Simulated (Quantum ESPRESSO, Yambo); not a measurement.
# Quasiparticle gap of SnS2 (1T monolayer) in Yambo, part 2 of 2

How does a plane-wave GW calculation on SnS2 (1T monolayer) run from the first input to the gap?

Quantum ESPRESSO 7.5 and Yambo 5.3.0; PBE and many-body steps on it, plane waves. Known limits of the many-body steps: not at the basis limit; exchange with frozen shells missing; no spin-orbit coupling.

So far. Step 3 (Bands along the symmetry lines): The gap is 1.556 eV, −0.064 eV from the run before at this level. Step 4 (Empty states on the mesh, 6×6×1 mesh, 250 bands): On this mesh the gap is 1.555 eV.

### Step 5. Conversion and set-up

This step: Yambo 5.3.0; conversion and set-up on PBE, plane waves, norm-conserving pseudopotentials.

The states are converted to the many-body program's format and the q mesh is built.

Command:

```console
$ (cd o/x.save; p2y > p2y.log; mv SAVE ../..); yambo > setup.log
```

The program printed:

```text
 Yambo, version 5.3.0

 [02] CORE Variables Setup
 =========================

  [02.01] Unit cells
  ==================

  Cell kind             :  HCP
  Atoms in the cell     :  Sn  S
  number of Sn atoms    :  1
  number of S  atoms    :  2

  List of atomic masses
  Mass of Sn    :  118.7100
  Mass of S     :  32.06000

  List of atomic coordinates    : [cc]
  Sn1       :   0.00000   0.00000  14.17295  order 1
  S1       : -0.16110E-09   4.0423       16.970      order 2
  S2       :   3.50073   2.02115  11.37565  order 3

  Alat factors          :   7.00147   6.06345  28.34589 [a.u.]
  Direct lattice volume :   1203.37    [a.u.]
  Direct lattice vectors:  A[ 1 ]  A[ 2 ]  A[ 3 ]
   A[ 1 ]:   1.0000     -0.62332E-10   0.0000      [iru]
    7.0015     -0.37795E-09   0.0000      [cc]
   A[ 2 ]: -0.500000  1.000000  0.000000  [iru]
  -3.500733  6.063447  0.000000  [cc]
   A[ 3 ]:  0.000000  0.000000  1.000000  [iru]
    0.00000   0.00000  28.34589  [cc]

  Recip. lattice volume :  0.206130 [a.u.]
  Recip. lattice vectors:  B[ 1 ]  B[ 2 ]  B[ 3 ]
   B[ 1 ]:  1.000000  0.500000  0.000000  [iku]
   0.897410  0.518120 -0.000000  [cc]
   B[ 2 ]:  0.62332E-10   1.0000       0.0000      [iku]
   0.55937E-10   1.0362      -0.0000      [cc]
   B[ 3 ]:  0.000000  0.000000  1.000000  [iku]
  -0.000000 -0.000000  0.221661  [cc]

  [02.02] Symmetries
  ==================

  Inversion symmetry    : yes
  Spatial inversion     : yes
  Inversion index       :   7
  K-space Time-reversal : no
  Magnetic symmetries   : no
  Group table correct   : yes
  Symmetries units      :  [cc]

   [S  1]:   1.0000      0.34850E-26   0.0000     -0.10928E-15   1.0000       0.0000       0.0000       0.0000       1.0000
   [S  2]:   1.0000     -0.10796E-09   0.0000     -0.93498E-10  -1.0000       0.0000       0.0000       0.0000      -1.0000
   [S  3]: -0.500000  0.866025  0.000000 -0.866025 -0.500000  0.000000  0.000000  0.000000  1.000000
[...]
[S 11]:  0.500000  0.866025  0.000000  0.866025 -0.500000  0.000000  0.000000  0.000000  1.000000
   [S 12]:  0.500000 -0.866025  0.000000 -0.866025 -0.500000  0.000000  0.000000  0.000000  1.000000

  [02.03] Reciprocal space
  ========================

  nG shells         :   3919
  nG charge         :   83179
  nG WFs            :  12783
  nC WFs            :  10455
  G-vecs. in first 80 shells:  [ Number ]
     1    3    5    7    9   15   27   29   41
    53   55   67   79   81   93   95  101  113
   125  137  149  151  163  175  181  193  205
[...]
787   811   823   835   847   871   873   885
  ...
  Shell energy in first 80 shells:  [ mHa ]
[...]
4583.28      4604.27      4642.68      4688.69      4815.10      4832.07      4856.64      4930.34      4962.05
    5053.17      5120.17      5148.32      5225.14      5330.55      5352.00      5446.24      5527.54      5685.21
[...]
K/Q-points units:
  rlu = crystal or reduced units; cc = cartesian coordinates; iku = interal k-units

  K [1]          [rlu]:  0.000000  0.000000  0.000000
         WF components:  10387
  K [2]          [rlu]:  0.37768E-26  0.16667       0.0000
         WF components:  10387
  K [3]          [rlu]:  0.75536E-26  0.33333       0.0000
         WF components:  10378
  K [4]          [rlu]:  0.52571E-26 -0.50000       0.0000
         WF components:  10420
  K [5]          [rlu]:  0.166667  0.166667  0.000000
         WF components:  10391
  K [6]          [rlu]:  0.166667  0.333333  0.000000
         WF components:  10418
  K [7]          [rlu]:  0.333333  0.333333  0.000000
         WF components:  10455

  [02.05] Energies & Occupations
  ==============================

  [X] === General ===
  [X] Electronic Temperature                        :  0.000000  0.000000 [eV K]
  [X] Bosonic    Temperature                        :  0.000000  0.000000 [eV K]
  [X] Finite Temperature mode                       : no
  [X] El. density                                   :  0.14580E+24 [cm-3]
  [X] Fermi Level                                   : -1.765328 [eV]

  [X] === Gaps and Widths ===
  [X] Conduction Band Min                           :  1.555296 [eV]
  [X] Valence Band Max                              :  0.000000 [eV]
  [X] Filled Bands                                  :  13
  [X] Empty Bands                                   :   14  250
  [X] Direct Gap                                    :  1.791881 [eV]
  [X] Direct Gap localized at k                     :   4
  [X] Indirect Gap                                  :  1.555296 [eV]
  [X] Indirect Gap between kpts                     :   2   4
  [X] Last valence band width                       :  0.561654 [eV]
  [X] 1st conduction band width                     :  1.274580 [eV]

  E @ K [1]:  [eV]
  -20.75898 -20.75898 -20.72374 -20.70143 -20.70143 -13.22933 -11.54301  -4.81017
[...]
occ @ K [1]
[...]
E @ K [2]:  [eV]
[...]
occ @ K [2]
[...]
E @ K [3]:  [eV]
[...]
occ @ K [3]
[...]
E @ K [4]:  [eV]
[...]
occ @ K [4]
[...]
E @ K [5]:  [eV]
[...]
occ @ K [5]
[...]
E @ K [6]:  [eV]
[...]
occ @ K [6]
[...]
E @ K [7]:  [eV]
[...]
occ @ K [7]
[...]
0.000000  0.000000  0.000000  0.000000  0.000000  0.000000  0.000000  0.000000
   0.000000  0.000000  0.000000  0.000000  0.000000  0.000000  0.000000  0.000000

 [03] Transferred momenta grid and indexing
 ==========================================

 IBZ Q-points                                      :   7
 BZ  Q-points                                      :   36

 K/Q-points units:
 rlu = crystal or reduced units; cc = cartesian coordinates; iku = interal k-units

 Q [1]          [rlu]:  0.000000  0.000000  0.000000
 Q [2]          [rlu]: -0.21031E-16  0.16667       0.0000
 Q [3]          [rlu]: -0.42063E-16  0.33333       0.0000
 Q [4]          [rlu]:  0.63094E-16 -0.50000       0.0000
 Q [5]          [rlu]:  0.166667  0.166667  0.000000
 Q [6]          [rlu]:  0.166667  0.333333  0.000000
 Q [7]          [rlu]:  0.333333  0.333333  0.000000

  [03.01] X indexes
  =================

   [03.01.01] Sigma indexes
   ========================

 [06] Game Over & Game summary
```

### Step 6. Screening and self-energy, 6×6×1 mesh, 250 bands, screening to 163.3 eV

G0W0 replaces the xc potential by the self-energy, built once from these orbitals. Only a window of levels is corrected, while the sums run over the empty bands that the input names.

This step: G0W0 on PBE, plane waves, norm-conserving pseudopotentials.

Input file gw3.in:

```
HF_and_locXC
gw0
dyson
ppa
em1d
rim_cut
rim_w
RandQpts= 3000000
RandGvec= 100 RL
CUTGeo= "slab z"
RandGvecW= 9 RL
EXXRLvcs= 64 Ry
VXCRLvcs= 256 Ry
Chimod= "HARTREE"
% BndsRnXp
 1 | 250 |
%
NGsBlkXp= 12 Ry
% LongDrXp
 1 | 1 | 0 |
%
% GbndRnge
 1 | 250 |
%
DysSolver= "n"
ExtendOut
PPAPntXp= 27.21138 eV
% QPkrange
 2 | 2 | 12 | 15 |
 4 | 4 | 12 | 15 |
 1 | 1 | 12 | 15 |
%
```

Command:

```console
$ OMP_NUM_THREADS=1 mpirun -n 4 yambo -F gw3.in -J gw3 -C gw3 > gw3.log
```

The program printed:

```text
 Yambo, version 5.3.0

 [02] CORE Variables Setup
 =========================

  [... cell, symmetries and grids as in the set-up ...]

  [02.05] Energies & Occupations
  ==============================

  [X] === General ===
  [X] Electronic Temperature                        :  0.000000  0.000000 [eV K]
  [X] Bosonic    Temperature                        :  0.000000  0.000000 [eV K]
  [X] Finite Temperature mode                       : no
  [X] El. density                                   :  0.14580E+24 [cm-3]
  [X] Fermi Level                                   : -1.765328 [eV]

  [X] === Gaps and Widths ===
  [X] Conduction Band Min                           :  1.555296 [eV]
  [X] Valence Band Max                              :  0.000000 [eV]
  [X] Filled Bands                                  :  13
  [X] Empty Bands                                   :   14  250
  [X] Direct Gap                                    :  1.791881 [eV]
  [X] Direct Gap localized at k                     :   4
  [X] Indirect Gap                                  :  1.555296 [eV]
  [X] Indirect Gap between kpts                     :   2   4
  [X] Last valence band width                       :  0.561654 [eV]
  [X] 1st conduction band width                     :  1.274580 [eV]

 [03] Transferred momenta grid and indexing
 ==========================================

 IBZ Q-points                                      :   7
 BZ  Q-points                                      :   36

 K/Q-points units:
 rlu = crystal or reduced units; cc = cartesian coordinates; iku = interal k-units

 Q [1]          [rlu]:  0.000000  0.000000  0.000000
 Q [2]          [rlu]: -0.21031E-16  0.16667       0.0000
 Q [3]          [rlu]: -0.42063E-16  0.33333       0.0000
 Q [4]          [rlu]:  0.63094E-16 -0.50000       0.0000
 Q [5]          [rlu]:  0.166667  0.166667  0.000000
 Q [6]          [rlu]:  0.166667  0.333333  0.000000
 Q [7]          [rlu]:  0.333333  0.333333  0.000000

 [04] Coloumb potential Random Integration (RIM)
 ===============================================

 Performing RIM of v_slab

  [04.01] RIM initialization
  ==========================

  * Diagonal components only detected *

  8 x (sBL volume)        :  0.045807 [a.u.]
  sBZ random points       :  3000000
  Points outside the sBZ  :  24000829
  RL volume               :  0.206130 [a.u.]
  Integrated volume       :  0.206123 [a.u.]

  [04.02] RIM integrals
  =====================

  Gamma point sphere radius             :  0.040552 [a.u.]
  Points outside the sphere             :  2398884
  [Int_sBZ(q=0) 1/q^2]*(Vol_sBZ)^(-1/3) =:  7.515208
                                 should be <:  7.795600

  Summary of Coulomb integrals for non-metallic bands |Q|[au] RIM/Bare

  Q [1] 0.100000E-4 0.964032 * Q [2] 0.172707 1.010411
  Q [5] 0.299137 1.028083 * Q [3] 0.345413 1.025717
  Q [6] 0.456939 1.018228 * Q [4] 0.518120 1.014889
  Q [7] 0.598273 1.011400
  Non-periodic chartesian directions : none
  Optical renormalization            :  28.34589 [au]
  Polarizability dimension           : length

 [05] Coloumb potential CutOffslab
 =================================

 Cut directionsZ
 Slab Cutoff:Z
 Symmetry test passed : yes

 [06] Dipoles
 ============

  [06.01] Setup: observables and procedures
  =========================================

  [WARNING] [x,Vnl] slows the Dipoles computation. To neglect it rename the ns.kb_pp file

 [07] Dynamic Dielectric Matrix (PPA)
 ====================================

 [WR./gw3//ndb.pp]---------------------------------------------------------------
  Brillouin Zone Q/K grids (IBZ/BZ)                :    7   36    7   36
  RL vectors                                       :  12797 [WF]
  Coulomb cutoff potential                         : slab z
  Electronic Temperature                           :  0.000000 [K]
  Bosonic    Temperature                           :  0.000000 [K]
  PPA    diel. fun.  energies                      : Perdew, Burke & Ernzerhof(X)+Perdew, Burke & Ernzerhof(C)
  wavefunctions                                    : Perdew, Burke & Ernzerhof(X)+Perdew, Burke & Ernzerhof(C)
  Global Gauge                                     : length
  X matrix size                                    :   835
  X band range                                     :    1  250
  X e/h energy range                               : -1.000000 -1.000000 [eV]
  X Time ordering                                  : R
  X Hxc Kernel                                     : HARTREE
  X Drude frequency                                :  0.000000  0.000000
  X poles                                          :  100.0000 [o/o]
  RL vectors in the sum                            :  12797
  [r,Vnl] included                                 : yes
  Field direction                                  :  0.707107E-5  0.707107E-5   0.00000
  BZ energy Double Grid                            : no
  BZ energy DbGd points                            : 0
  BZ Q point size factor                           : -1.000000
  X Optical Averaged directions                    : none

 [08] Local Exchange-Correlation + Non-Local Fock
 ================================================

 [VXC] Plane waves :   83179
 [EXS] Plane waves :  10399

 QP @ state[ 1 ] K range:  1  2
 QP @ state[ 1 ] b range:  12  15
 QP @ state[ 2 ] K range:   4   4
 QP @ state[ 2 ] b range:  12  15

 [xc] Functional : Perdew, Burke & Ernzerhof(X)+Perdew, Burke & Ernzerhof(C)
 [xc] LIBXC used to calculate xc functional
  PP Number of Atomic Species                      :  2
  NLCC RL compoments                               :   83179
  PP Number of Atomic Species                      :  2
  NLCC RL compoments                               :   83179

 [xc] E_xc :  -12.74476 [Ha]
      E_xc :  -25.48952 [Ry]

  Local XC kind (lXC) : Perdew, Burke & Ernzerhof(X)+Perdew, Burke & Ernzerhof(C)
  Non-Local XC kind (nlXC) : Hartree-Fock

  Corrections @ K [1] :  [eV]
 <12|nlXC|12> = -15.72379 -0.41180E-17 <12|lXC|12> = -13.41674  0.80850E-31
 <13|nlXC|13> = -15.72379 -0.91552E-17 <13|lXC|13> = -13.41674  0.23602E-16
 <14|nlXC|14> = -9.005565 -0.98100E-18 <14|lXC|14> = -12.30817 -0.37763E-15
 <15|nlXC|15> = -6.773492  0.60667E-19 <15|lXC|15> = -10.52248 -0.63376E-29

  Corrections @ K [2] :  [eV]
 <12|nlXC|12> = -15.62689 -0.94218E-17 <12|lXC|12> = -12.33538  0.18882E-15
 <13|nlXC|13> = -15.77385  0.36921E-17 <13|lXC|13> = -13.39550  0.70806E-16
 <14|nlXC|14> = -9.546370  0.21336E-17 <14|lXC|14> = -13.10702 -0.23602E-16
 <15|nlXC|15> = -6.624990  0.50811E-18 <15|lXC|15> = -10.48068  0.70806E-16

  Corrections @ K [4] :  [eV]
 <12|nlXC|12> = -15.69258  0.90992E-18 <12|lXC|12> = -12.70784  0.94408E-16
 <13|nlXC|13> = -15.71428  0.63324E-17 <13|lXC|13> = -13.21024 -0.95146E-16
 <14|nlXC|14> = -8.752730 -0.24070E-17 <14|lXC|14> = -11.98997  0.11801E-16
 <15|nlXC|15> = -6.437170 -0.88952E-18 <15|lXC|15> = -10.43920 -0.23012E-15

 [09] Dyson equation: Newton solver
 ==================================

  [09.01] RIM-W interpolation
  ===========================

  [WARNING] RIM-W works only for 2D semiconductors with slab cutoff
  Found compatible q grid: 2D
  q_min[ 1 ]:  0.16667      0.18708E-11   0.0000     [rlu]
   0.166667  0.083333  0.000000 [iku]
  q_min[ 2 ]:  0.21031E-16  0.16667       0.0000     [rlu]
   0.10389E-10  0.16667       0.0000     [iku]
  G-vectors :   9
  G-vectors loaded:   63
  Number of interpolated frequencies:  2

  Evaluating coefficients q = 0
  Evaluating coefficients q = 0

  [09.02] RIM-W integrals
  =======================

  8 x (sBL volume)        :  0.045807 [a.u.]
  sBZ random points       :  3000000
  Points outside the sBZ  :  24000829
  RL volume               :  0.206130 [a.u.]
  Integrated volume       :  0.206123 [a.u.]

  [09.03] RIM integrals
  =====================

  Comparison between head Wc = W - v averages: < Wc > [au] RIM-W/RIM

   < -Wc [Q = 1] > 0.288679E-1 0.272753E-4 * < -Wc [Q = 2] > 0.005059 0.004882
   < -Wc [Q = 3] > 0.963012E-3 0.945335E-3 * < -Wc [Q = 4] > 0.333651E-3 0.330028E-3
   < -Wc [Q = 5] > 0.001392 0.001363 * < -Wc [Q = 6] > 0.472499E-3 0.467742E-3
   < -Wc [Q = 7] > 0.230536E-3 0.229337E-3

  Comparison between head Wc = W - v averages: < Wc > [au] RIM-W/RIM

   < -Wc [G = 1,G`=0] > 0.288679E-1 0.272753E-4 * < -Wc [G = 2,G`=0] >-0.001890 0.000000
   < -Wc [G = 3,G`=0] >-0.001890 0.000000 * < -Wc [G = 4,G`=0] > 0.754131E-5  0.00000
   < -Wc [G = 5,G`=0] > 0.752495E-5  0.00000 * < -Wc [G = 6,G`=0] > 0.136072E-3  0.00000
   < -Wc [G = 7,G`=0] > 0.136090E-3  0.00000 * < -Wc [G = 8,G`=0] >-0.289283E-4  0.00000
   < -Wc [G = 9,G`=0] >-0.289293E-4  0.00000

 [10] G0W0 (W PPA)
 =================

 [  GW  ] Bands range     :    1  250
 [GW/PPA] G damping       :  0.100000 [eV]

 QP @ state[ 1 ] K range:  1  2
 QP @ state[ 1 ] b range:  12  15
 QP @ state[ 2 ] K range:   4   4
 QP @ state[ 2 ] b range:  12  15

  Sc/G bands                                       :    1  250
  Sc/G damping                                     :  0.100000 ev
  Sc bands terminator                              : no
  Sx RL components                                 :  10399

  QP @ state[ 1 ] K range                          :  1  2
  QP @ state[ 1 ] b range                          :  12  15
  QP @ state[ 2 ] K range                          :   4   4
  QP @ state[ 2 ] b range                          :  12  15
  GF energies kind                                 : Perdew, Burke & Ernzerhof(X)+Perdew, Burke & Ernzerhof(C)
  GF WF`s kind                                     : Perdew, Burke & Ernzerhof(X)+Perdew, Burke & Ernzerhof(C)
  Xs energies kind                                 : Perdew, Burke & Ernzerhof(X)+Perdew, Burke & Ernzerhof(C)
  Xs WF`s kind                                     : Perdew, Burke & Ernzerhof(X)+Perdew, Burke & Ernzerhof(C)

 [14] Game Over & Game summary
```

This step gave:

| Quantity | Value |
| --- | --- |
| G0W0 gap on the points computed | 2.838 eV |
| starting gap on the mesh | 1.555 eV |
| k of the valence top | 0, 0.1667, 0 |
| k of the conduction bottom | 0, -0.5, 0 |
| least direct G0W0 gap on the computed points | 3.092 eV |
| Z at the valence top | 0.7537 |
| Z at the conduction bottom | 0.7800 |

The gap on the mesh goes from 1.56 eV to 2.84 eV, a correction of +1.28 eV. The start differs from the 1.62 eV found before because the two sample other k points.

Limits: finite bands, cutoff and mesh; exchange with frozen shells missing; no spin-orbit coupling. v1 is the top filled band, c1 the lowest empty one. The levels before and after the correction (eV, zero at the valence-band top of each column):

|  | conduction bottom | valence top |
| --- | --- | --- |
| Kohn-Sham | 1.56 | 0.00 |
| G0W0 | 2.84 | 0.00 |

```csv
,level,energy (eV)
Kohn-Sham,(0 0.167 0) v2,-0.611
Kohn-Sham,(0 0.167 0) v1,0.000
Kohn-Sham,(0 0.167 0) c1,2.830
Kohn-Sham,(0 0.167 0) c2,4.631
Kohn-Sham,(0 -0.5 0) v2,-0.432
Kohn-Sham,(0 -0.5 0) v1,-0.237
Kohn-Sham,(0 -0.5 0) c1,1.555
Kohn-Sham,(0 -0.5 0) c2,4.801
G0W0,(0 0.167 0) v2,-0.895
G0W0,(0 0.167 0) v1,0.000
G0W0,(0 0.167 0) c1,4.156
G0W0,(0 0.167 0) c2,5.768
G0W0,(0 -0.5 0) v2,-0.584
G0W0,(0 -0.5 0) v1,-0.254
G0W0,(0 -0.5 0) c1,2.838
G0W0,(0 -0.5 0) c2,5.993
```

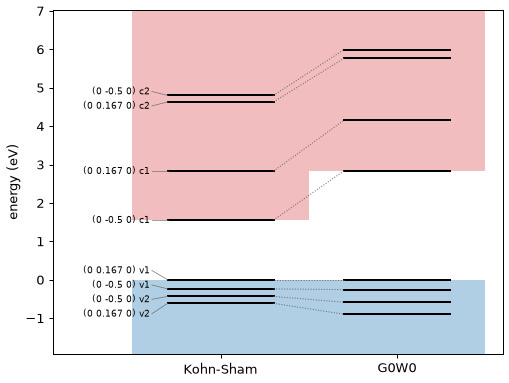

Levels before and after the correction. Shaded: valence and conduction bands.

### Step 7. Where the time went

Times are wall times on the hardware named with each run, good to a factor of about two.

```csv
step,time,memory (GiB)
ground state,13 s,0.43
bands along the symmetry lines,9.5 s,0.35
empty states on the mesh,69 s,1.1
```

### Step 8. Summary of results

```
PBE gap              : 1.56 eV, indirect
G0W0 gap on the mesh : 2.84 eV
GW settings          : 6×6×1 mesh, 250 bands, screening to 163.3 eV, Godby-Needs plasmon pole
known limits         : not at the basis limit; exchange with frozen shells missing; no spin-orbit coupling
```

**Reading.** G0W0 moves the gap on the mesh from 1.56 eV to 2.84 eV (+1.28 eV), with Z of 0.75 and 0.78 at the edges. Only 3 of the mesh's irreducible points were corrected, so a valley elsewhere could overtake. The dearest step here is «screening and self-energy». Bands and cutoff are finite, so the gap is not at the basis limit. The miss can reach some tenths of an eV and take either sign; the mesh is an error of its own. In the G0W0 run levels were corrected at 3 k points alone, so a gap called «on the mesh» is the least over those, and an edge elsewhere would be missed. The norm-conserving file of at least one element keeps a d shell over frozen s and p shells of the same row. Exchange with those shells is missing from the self-energy, an error of 0.3 to 0.9 eV in cases checked, whose sign depends on which edge lies on those atoms. The many-body steps are scalar-relativistic: spin-orbit coupling is not in them.

[Paths, hosts, dates, memory and timing lines, banners, echoed tables and standing remarks are left out of the program output.]

[Logs are printed without paths, hosts, clocks, repeated set-up lines and the standing remarks that a program may print on its own settings, such as how far it seeks lower states.]

[Runs of the session that timed out or met a known fault of the program may be left out.]

[Hosts, paths, dates, database ids (printed as entryN), source tags and the programs' standing remarks are cut or masked in the printed files.]
